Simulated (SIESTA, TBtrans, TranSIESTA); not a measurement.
# Transport through 11 atomic layers of Si(001), Si-terminated, between Al(100) leads (relaxed at zero bias, lead layers held), part 3 of 4

A study of how the conductance of 11 atomic layers of Si(001), Si-terminated, between Al(100) leads (relaxed at zero bias, lead layers held) changes with the level of theory. The current runs along the third cell vector; the first and last atoms are layers of the leads.

SIESTA 5.4.2, TranSIESTA 5.4.2 and TBtrans 5.4.2; PBE, numerical atomic orbitals (DZP), PseudoDojo norm-conserving files converted to PSML; other levels are named step by step (the session's first sound run).

So far, conductance (G₀): step 5 (T(E) at 0 V) 0.0620. Also open channels of the lead: step 5 3.17.

### 7. Transmission at zero bias, case periodic cell

This step: PBE, numerical atomic orbitals (DZP), PseudoDojo norm-conserving files converted to PSML; Hamiltonian of the periodic cell between leads' self-energies (TBtrans 5.4.2).

Input file TBT.fdf:

```
TS.Voltage 0 eV
TBT.HS DEV.TSHS
%block TBT.k
  12 0 0 0.0
  0 12 0 0.0
  0 0 1 0.0
%endblock TBT.k
%block TBT.Contour.line
  from -0.62 eV to 0.62 eV
  delta 0.04 eV
  method mid-rule
%endblock TBT.Contour.line
TBT.T.Bulk true
TBT.DOS.Gf true
TBT.T.Eig 0
TBT.Elecs.Eta 0.0001 eV
%include DEV.fdf
```

Launch:

```console
$ OMP_NUM_THREADS=1 mpirun -n 4 tbtrans TBT.fdf > periodic.tbt0.out
```

Output:

```text
[set-up: chosen lines alone; mixer, timer, moment and ruler lines and repeats of a warning are left out throughout]
                           *  WELCOME TO TBtrans  *
reinit: Reading from file TBT.fdf
reinit: System Label: DEV
tbt: Number of transport k-points = 74
tbt: Electronic temperature (reference)             =  300.0000 K
tbt: No applied bias
tbt:           >> Electrodes <<
tbt: >> Left
tbt:   Chemical shift                               =    0.000000 eV
tbt:   Electronic temperature                       =  300.000000 K
[...]
tbt:   Electronic temperature                       =  300.000000 K
tbt:   Electrode self-energy imaginary Eta          =  0.1000E-03 eV
ts:              >> TBtrans contour <<
 Left principal cell is perfect!
 Right principal cell is perfect!
Region (21): [A]-device
  [ 9 -- 29 ]
  [ 1 -- 8 ]
  [ 9 -- 14 ]
  [ 30 -- 37 ]
  [ 23 -- 29 ]
Region (4): [TRI] device region
tbt: [memory] sum of electrode and sparse: 24.173 MB
tbt: Estimated file size of DEV.TBT.nc: 4.244 MB
[...]
Currents (ensure entire Fermi function window):
Left -> Right, V [V] / I [A]:  0.00000     V /  0.00000     A
Left -> Right, V [V] / P [W]:  0.00000     V /  0.00000     W
```

Run time: 77 s. Hardware: 4 MPI ranks of Arm Neoverse V2, shared host; peak memory 0.27 GiB.

One spin. Table of transmission by energy, zero at the Fermi level:

| energy (eV) | transmission |
| --- | --- |
| -0.600 | 0.119 |
| -0.520 | 0.0746 |
| -0.400 | 0.0518 |
| -0.320 | 0.0537 |
| -0.240 | 0.0591 |
| -0.120 | 0.0516 |
| -0.040 | 0.0599 |
| 0.000 | 0.0619 |
| 0.040 | 0.0655 |
| 0.120 | 0.0732 |
| 0.240 | 0.0799 |
| 0.320 | 0.116 |
| 0.360 | 0.128 |
| 0.400 | 0.0998 |
| 0.520 | 0.149 |
| 0.600 | 0.184 |

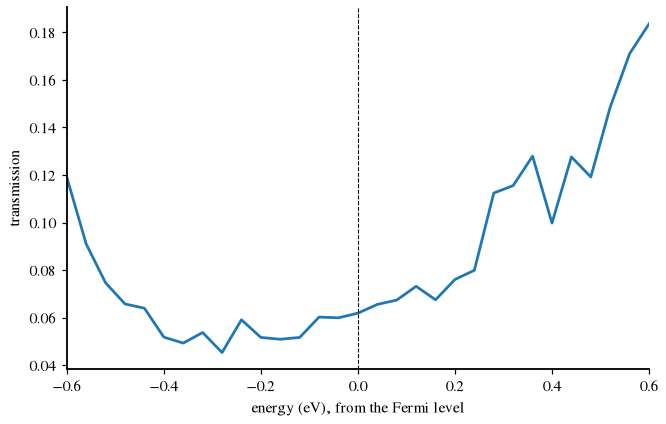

Transmission, plotted against energy.

The conductance is 0.0625 G0, 0.86 % over that of the case PBE, DZP. Per area that is a resistance of 0.0337 Ω µm².

### 8. The junction at zero bias, case basis SZP, periodic cell

This step: PBE, numerical atomic orbitals (SZP), PseudoDojo norm-conserving files converted to PSML; periodic run of the junction (SIESTA 5.4.2).

Changed here: basis SZP, periodic cell. A smaller basis is cheaper as a rule and a larger one more complete; the conductance shows what that is worth. The electrode was run again at this level first.

Input file DEV.fdf:

```
SystemLabel DEV
NumberOfAtoms 37
NumberOfSpecies 2
%block ChemicalSpeciesLabel
  1 13 Al
  2 14 Si
%endblock ChemicalSpeciesLabel
LatticeConstant 1.0 Ang
%block LatticeVectors
  4.040000 0.000000 0.000000
  0.000000 4.040000 0.000000
  0.000000 0.000000 39.959286
%endblock LatticeVectors
AtomicCoordinatesFormat Ang
%block AtomicCoordinatesAndAtomicSpecies
  0.000000 0.000000 1.010000 1
  2.020000 2.020000 1.010000 1
  2.020000 0.000000 3.030000 1
  0.000000 2.020000 3.030000 1
  0.000000 0.000000 5.050000 1
  2.020000 2.020000 5.050000 1
  2.020000 0.000000 7.070000 1
  0.000000 2.020000 7.070000 1
  0.000000 0.000000 8.937206 1
  2.020000 2.020000 9.034995 1
  2.020000 0.000000 10.894700 1
  0.000000 2.020000 10.996554 1
  0.000000 0.000000 12.573958 2
  2.020000 0.000000 13.850540 2
  2.020000 2.020000 15.120560 2
  0.000000 2.020000 16.401065 2
  0.000000 0.000000 17.687653 2
  2.020000 0.000000 18.969714 2
  2.020000 2.020000 20.251693 2
  0.000000 2.020000 21.538147 2
  0.000000 0.000000 22.818773 2
  2.020000 0.000000 24.089520 2
  2.020000 2.020000 25.367632 2
  2.020000 0.000000 27.046641 1
  0.000000 2.020000 26.945319 1
  0.000000 0.000000 28.913226 1
  2.020000 2.020000 29.014100 1
  2.020000 0.000000 30.896952 1
  0.000000 2.020000 30.926674 1
  0.000000 0.000000 32.889286 1
  2.020000 2.020000 32.889286 1
  2.020000 0.000000 34.909286 1
  0.000000 2.020000 34.909286 1
  0.000000 0.000000 36.929286 1
  2.020000 2.020000 36.929286 1
  2.020000 0.000000 38.949286 1
  0.000000 2.020000 38.949286 1
%endblock AtomicCoordinatesAndAtomicSpecies
XC.Functional GGA
XC.Authors PBE
PAO.BasisSize SZP
PAO.EnergyShift 0.01 Ry
PAO.SplitNorm 0.15
Mesh.Cutoff 250 Ry
ElectronicTemperature 300 K
Spin non-polarized
MaxSCFIterations 200
SCF.MustConverge true
SCF.DM.Tolerance 0.0001
SCF.H.Tolerance 0.001 eV
SCF.Mixer.Method Pulay
SCF.Mixer.Weight 0.05
SCF.Mixer.History 10
WriteMullikenPop 1
%block kgrid.MonkhorstPack
  6 0 0 0.0
  0 6 0 0.0
  0 0 2 0.0
%endblock kgrid.MonkhorstPack
%block TS.Elecs
  Left
  Right
%endblock TS.Elecs
%block TS.Elec.Left
  HS ELEC.TSHS
  DM-init bulk
  chemical-potential Left
  semi-inf-direction -A3
  electrode-position 1
  bulk true
  Eta 0.0001 eV
  Out-of-core true
  tbt.Out-of-core false
%endblock TS.Elec.Left
%block TS.Elec.Right
  HS ELEC.TSHS
  DM-init bulk
  chemical-potential Right
  semi-inf-direction +A3
  electrode-position end -1
  bulk true
  Eta 0.0001 eV
  Out-of-core true
  tbt.Out-of-core false
%endblock TS.Elec.Right
%block TS.ChemPots
  Left
  Right
%endblock TS.ChemPots
%block TS.ChemPot.Left
  mu V/2
  contour.eq
    begin
      C-Left
      T-Left
    end
%endblock TS.ChemPot.Left
%block TS.Contour.C-Left
  part circle
  from -30.0 eV + V/2 to -10 kT + V/2
  points 25
  method g-legendre
%endblock TS.Contour.C-Left
%block TS.Contour.T-Left
  part tail
  from prev to inf
  points 10
  method g-fermi
%endblock TS.Contour.T-Left
%block TS.ChemPot.Right
  mu -V/2
  contour.eq
    begin
      C-Right
      T-Right
    end
%endblock TS.ChemPot.Right
%block TS.Contour.C-Right
  part circle
  from -30.0 eV - V/2 to -10 kT - V/2
  points 25
  method g-legendre
%endblock TS.Contour.C-Right
%block TS.Contour.T-Right
  part tail
  from prev to inf
  points 10
  method g-fermi
%endblock TS.Contour.T-Right
TS.Elecs.Neglect.Principal true
TS.Contours.Eq.Pole 2.5 eV
%block TS.Contours.nEq
  neq
%endblock TS.Contours.nEq
%block TS.Contour.nEq.neq
  part line
  from -|V|/2 - 5 kT to |V|/2 + 5 kT
  delta 0.02 eV
  method mid-rule
%endblock TS.Contour.nEq.neq
Diag.ParallelOverK true
SaveElectrostaticPotential true
DM.UseSaveDM true
SolutionMethod diagon
TS.HS.Save true
```

Launch:

```console
$ OMP_NUM_THREADS=1 mpirun -n 4 siesta DEV.fdf > szp.scf0.out
```

Output:

```text
[...]
initatomlists: Number of atoms, orbitals, and projectors:     37   333   666
siesta: k-grid: Number of k-points = 46
Attempting to read DM from file... Failed...
InitMesh: MESH = 40 x 40 x 384 = 614400
[...]
iscf     Eharris(eV)        E_KS(eV)     FreeEng(eV)     dDmax    Ef(eV) dHmax(eV)
[...]
scf:   16    -2889.445066    -2889.445054    -2889.473312  0.000210 -4.550624  0.002961
   scf:   17    -2889.445060    -2889.445057    -2889.473314  0.000051 -4.550662  0.002217
   scf:   18    -2889.445071    -2889.445064    -2889.473317  0.000119 -4.550647  0.001007
   scf:   19    -2889.445072    -2889.445068    -2889.473319  0.000075 -4.550673  0.000660
[...]
SCF Convergence by DM+H criterion
max |DM_out - DM_in|         :     0.0000751671
max |H_out - H_in|      (eV) :     0.0006596582
SCF cycle converged after 19 iterations
siesta:         Total =   -2889.445068
siesta:         Fermi =      -4.550673
Job completed
```

It took 80 s on 4 MPI ranks; peak memory 1.4 GiB.

Counted from each run's Fermi level, the end layer's on-site energies lie 0.033 eV from those of the bulk electrode, a small step on average. The largest force on an atom between the electrode layers is 0.32 eV/Å.

### 9. Transmission at zero bias, case basis SZP, periodic cell

This step: PBE, numerical atomic orbitals (SZP), PseudoDojo norm-conserving files converted to PSML; Hamiltonian of the periodic cell between leads' self-energies (TBtrans 5.4.2).

TBT.fdf is that of step 7.

Launch:

```console
$ OMP_NUM_THREADS=1 mpirun -n 4 tbtrans TBT.fdf > szp.tbt0.out
```

Output:

```text
[set-up: chosen lines alone; mixer, timer, moment and ruler lines and repeats of a warning are left out throughout]
                           *  WELCOME TO TBtrans  *
reinit: Reading from file TBT.fdf
reinit: System Label: DEV
tbt: Number of transport k-points = 74
tbt: Electronic temperature (reference)             =  300.0000 K
tbt: No applied bias
tbt:           >> Electrodes <<
tbt: >> Left
tbt:   Chemical shift                               =    0.000000 eV
tbt:   Electronic temperature                       =  300.000000 K
[...]
tbt:   Electronic temperature                       =  300.000000 K
tbt:   Electrode self-energy imaginary Eta          =  0.1000E-03 eV
ts:              >> TBtrans contour <<
 Left principal cell is perfect!
 Right principal cell is perfect!
Region (21): [A]-device
  [ 9 -- 29 ]
  [ 1 -- 8 ]
  [ 9 -- 14 ]
  [ 30 -- 37 ]
  [ 23 -- 29 ]
Region (4): [TRI] device region
tbt: [memory] sum of electrode and sparse: 14.542 MB
tbt: Estimated file size of DEV.TBT.nc: 2.948 MB
[...]
Currents (ensure entire Fermi function window):
Left -> Right, V [V] / I [A]:  0.00000     V /  0.00000     A
Left -> Right, V [V] / P [W]:  0.00000     V /  0.00000     W
```

Elapsed: 27 s, on 4 MPI ranks; peak memory 0.27 GiB.

One spin. Transmission against energy, zero at the Fermi level:

| energy (eV) | transmission |
| --- | --- |
| -0.600 | 0.0977 |
| -0.520 | 0.0613 |
| -0.440 | 0.0485 |
| -0.400 | 0.0438 |
| -0.320 | 0.0344 |
| -0.240 | 0.0351 |
| -0.160 | 0.0369 |
| -0.120 | 0.0360 |
| -0.040 | 0.0504 |
| 0.000 | 0.0487 |
| 0.040 | 0.0495 |
| 0.120 | 0.0568 |
| 0.160 | 0.0585 |
| 0.240 | 0.0615 |
| 0.320 | 0.0798 |
| 0.400 | 0.0933 |
| 0.440 | 0.0905 |
| 0.520 | 0.119 |
| 0.600 | 0.155 |

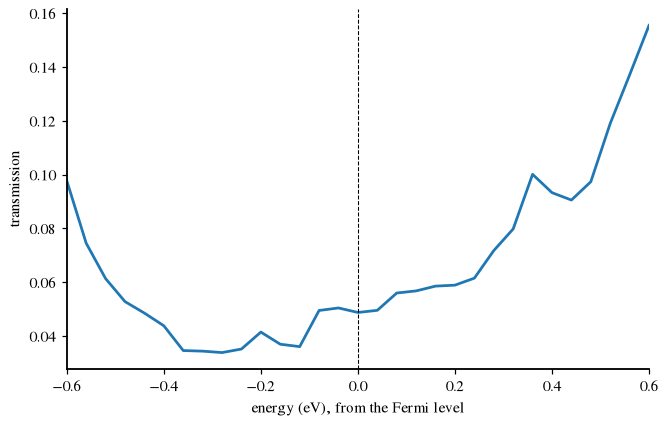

Transmission against energy.

The conductance is 0.0498 G0, 20 % under that of the case PBE, DZP. Per area that is a resistance of 0.0423 Ω µm².

### 10. The junction at zero bias, case functional LDA, periodic cell

This step: LDA, numerical atomic orbitals (DZP), PseudoDojo norm-conserving files converted to PSML; periodic run of the junction (SIESTA 5.4.2).

Changed here: functional LDA, periodic cell. The functional moves the levels of the channel against the Fermi level. The electrode was run again at this level first.

Changes to DEV.fdf since step 8:

```diff
@@ -53,5 +53,5 @@
 %endblock AtomicCoordinatesAndAtomicSpecies
-XC.Functional GGA
-XC.Authors PBE
-PAO.BasisSize SZP
+XC.Functional LDA
+XC.Authors PW92
+PAO.BasisSize DZP
 PAO.EnergyShift 0.01 Ry
```

Launch:

```console
$ OMP_NUM_THREADS=1 mpirun -n 4 siesta DEV.fdf > lda.scf0.out
```

Output:

```text
[...]
initatomlists: Number of atoms, orbitals, and projectors:     37   481   666
siesta: k-grid: Number of k-points = 46
Attempting to read DM from file... Failed...
InitMesh: MESH = 40 x 40 x 384 = 614400
[...]
iscf     Eharris(eV)        E_KS(eV)     FreeEng(eV)     dDmax    Ef(eV) dHmax(eV)
[...]
scf:   18    -2942.271153    -2942.271124    -2942.296540  0.000417 -4.719352  0.002107
   scf:   19    -2942.271144    -2942.271134    -2942.296545  0.000202 -4.719511  0.001255
   scf:   20    -2942.271141    -2942.271138    -2942.296546  0.000073 -4.719588  0.001148
   scf:   21    -2942.271142    -2942.271140    -2942.296546  0.000079 -4.719647  0.000793
[...]
SCF Convergence by DM+H criterion
max |DM_out - DM_in|         :     0.0000786822
max |H_out - H_in|      (eV) :     0.0007925486
SCF cycle converged after 21 iterations
siesta:         Total =   -2942.271140
siesta:         Fermi =      -4.719647
Job completed
```

The job ended after 2.6 min (4 MPI ranks; peak memory 1.7 GiB).

Counted from each run's Fermi level, the end layer's on-site energies lie 0.039 eV from those of the bulk electrode, a small step on average.

### 11. Transmission at zero bias, case functional LDA, periodic cell

This step: LDA, numerical atomic orbitals (DZP), PseudoDojo norm-conserving files converted to PSML; Hamiltonian of the periodic cell between leads' self-energies (TBtrans 5.4.2).

TBT.fdf is that of step 9.

Launch:

```console
$ OMP_NUM_THREADS=1 mpirun -n 4 tbtrans TBT.fdf > lda.tbt0.out
```

Output:

```text
[set-up: chosen lines alone; mixer, timer, moment and ruler lines and repeats of a warning are left out throughout]
                           *  WELCOME TO TBtrans  *
reinit: Reading from file TBT.fdf
reinit: System Label: DEV
tbt: Number of transport k-points = 74
tbt: Electronic temperature (reference)             =  300.0000 K
tbt: No applied bias
tbt:           >> Electrodes <<
tbt: >> Left
tbt:   Chemical shift                               =    0.000000 eV
tbt:   Electronic temperature                       =  300.000000 K
[...]
tbt:   Electronic temperature                       =  300.000000 K
tbt:   Electrode self-energy imaginary Eta          =  0.1000E-03 eV
ts:              >> TBtrans contour <<
 Left principal cell is perfect!
 Right principal cell is perfect!
Region (21): [A]-device
  [ 9 -- 29 ]
  [ 1 -- 8 ]
  [ 9 -- 14 ]
  [ 30 -- 37 ]
  [ 23 -- 29 ]
Region (4): [TRI] device region
tbt: [memory] sum of electrode and sparse: 24.173 MB
tbt: Estimated file size of DEV.TBT.nc: 4.244 MB
[...]
Currents (ensure entire Fermi function window):
Left -> Right, V [V] / I [A]:  0.00000     V /  0.00000     A
Left -> Right, V [V] / P [W]:  0.00000     V /  0.00000     W
```

Elapsed: 72 s, on 4 MPI ranks; peak memory 0.28 GiB.

One spin. Transmission against energy, zero at the Fermi level:

| energy (eV) | transmission |
| --- | --- |
| -0.600 | 0.128 |
| -0.520 | 0.0900 |
| -0.400 | 0.0649 |
| -0.320 | 0.0695 |
| -0.240 | 0.0628 |
| -0.120 | 0.0698 |
| -0.040 | 0.0692 |
| 0.000 | 0.0717 |
| 0.040 | 0.0745 |
| 0.120 | 0.0918 |
| 0.240 | 0.0971 |
| 0.280 | 0.137 |
| 0.320 | 0.118 |
| 0.400 | 0.107 |
| 0.520 | 0.172 |
| 0.600 | 0.204 |

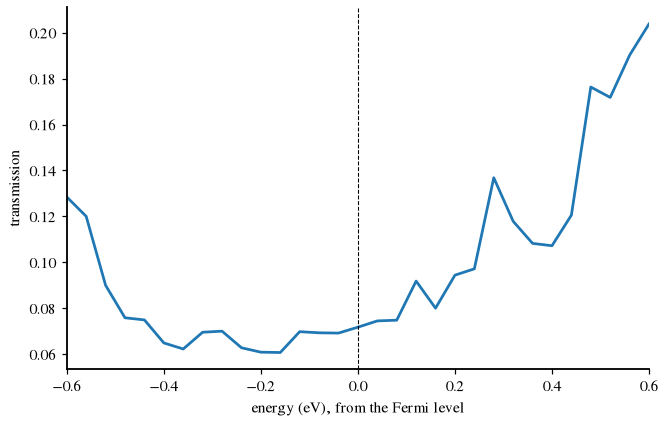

Transmission against energy.

The conductance is 0.0721 G0, 16 % over that of the case PBE, DZP. Per area that is a resistance of 0.0292 Ω µm².

### 12. The junction at zero bias

This step: PBE, numerical atomic orbitals (DZP), PseudoDojo norm-conserving files converted to PSML; periodic run of the junction (SIESTA 5.4.2).

 The transverse mesh named in this case acts in the transmission step alone.

Changes to DEV.fdf since step 10:

```diff
@@ -53,4 +53,4 @@
 %endblock AtomicCoordinatesAndAtomicSpecies
-XC.Functional LDA
-XC.Authors PW92
+XC.Functional GGA
+XC.Authors PBE
 PAO.BasisSize DZP
```

Launch:

```console
$ OMP_NUM_THREADS=1 mpirun -n 4 siesta DEV.fdf > dense.scf0.out
```

Output:

```text
[...]
initatomlists: Number of atoms, orbitals, and projectors:     37   481   666
siesta: k-grid: Number of k-points = 46
Attempting to read DM from file... Failed...
InitMesh: MESH = 40 x 40 x 384 = 614400
[...]
iscf     Eharris(eV)        E_KS(eV)     FreeEng(eV)     dDmax    Ef(eV) dHmax(eV)
[...]
scf:   17    -2900.865563    -2900.865536    -2900.893071  0.000318 -4.514959  0.002389
   scf:   18    -2900.865586    -2900.865561    -2900.893085  0.000368 -4.515106  0.001691
   scf:   19    -2900.865575    -2900.865568    -2900.893088  0.000134 -4.515162  0.001114
   scf:   20    -2900.865574    -2900.865571    -2900.893089  0.000085 -4.515190  0.000813
[...]
SCF Convergence by DM+H criterion
max |DM_out - DM_in|         :     0.0000853517
max |H_out - H_in|      (eV) :     0.0008132381
SCF cycle converged after 20 iterations
siesta:         Total =   -2900.865571
siesta:         Fermi =      -4.515190
Job completed
```

Elapsed: 2.6 min, on 4 MPI ranks; peak memory 1.7 GiB.

Counted from each run's Fermi level, the end layer's on-site energies lie 0.031 eV from those of the bulk electrode, a small step on average.

(Continued in part 4 of 4.)

[Logs are printed without paths, hosts, clocks, repeated set-up lines and the standing remarks that a program may print on its own settings, such as how far it seeks lower states.]

[Hosts, paths, dates, database ids (printed as entryN), source tags and the programs' standing remarks are cut or masked in the printed files.]

[The hand estimate by Mott's formula is printed only where it lies within 25 % of the full integral.]
